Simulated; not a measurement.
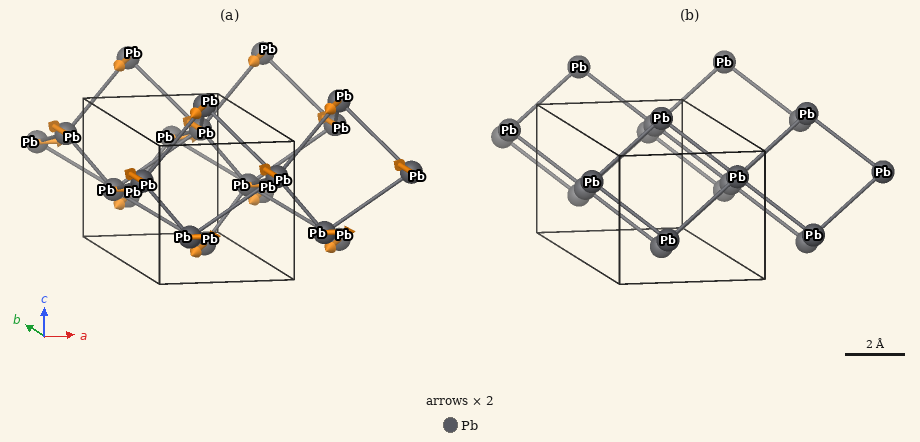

The structure of crystalline Pb (built on the trigonal selenium_152 type) (coarse preliminary run) before (left) and after (right) a relaxation, at one scale. The orange arrows give the displacements (the part carried along by the change of the cell is left out), magnified 2 times.

Style: ball-and-stick. Shown: the cell of the calculation, repeated 2 × 2 × 1 with one cell outlined, from a free direction.

Case: trigonal selenium type (P3_121, No. 152).

These are results of DFT PBE, scalar-relativistic, plane waves, PAW, not measurements.

The input:
```yaml
crystal:
  lattice:
    - [4.590249318, 0.0, 0.0]
    - [-2.295124659, 3.9752725191, 0.0]
    - [0.0, 0.0, 5.2077915092]
  atoms:
    - { symbol: Pb, position: [0.2254, 0.0, 0.3333333333] }
    - { symbol: Pb, position: [0.0, 0.2254, 0.6666666667] }
    - { symbol: Pb, position: [0.7746, 0.7746, 0.0] }
basis:
  ecutwfc: 420
kpoints:
  mp_grid: { grid: [6, 6, 4] }
hamiltonian:
  xc: pbe
scf:
  occupations: { method: gaussian, width: 0.1 }
  lower_state_search: "off"
output:
  forces: true
  stress: true
  eigenvalues: true
relax:
  adjacent_minimum: "off"
  f_tol: 0.04
  max_steps: 70
  cell: { stress_tol: 0.4 }
```

### Describe what moved and what it gained.

The largest moves relative to the cell, 0.53 Å, are those of Pb1, Pb2 and Pb3. Pb1 goes along +a. The drawn cell changes as follows: a = b 4.590 → 4.962 Å (+8.1 %), c 5.208 → 4.825 Å (−7.4 %); the volume changes by +8.3 %. Near-neighbour distances that change, for instance: Pb1–Pb2 2.495 → 3.284 Å, Pb1–Pb2 (another image) 3.612 → 3.287 Å. Among the angles between lasting bonds that change: Pb2–Pb1–Pb3 156.3° → 179.9°, Pb2–Pb1–Pb3 103.1° → 81.9°, Pb2–Pb1–Pb2 78.9° → 98.0°. The space group (tolerance 0.01 Å) goes from P3_121 (No. 152) to R-3m (No. 166). After 4 accepted moves (5 points after the start) the energy has fallen by 3.802 eV per cell of the calculation. Largest force component: 7 eV/Å at the start, 0.0028 eV/Å at the end. Pressure: 22.13 GPa at the start and −0.19 GPa at the end. At 1 point the geometry stayed and the basis and grid were re-selected for the new cell (energy shift of 1.0 meV per cell of the calculation at most each time). The run took of the order of 20 core-seconds on a shared host.
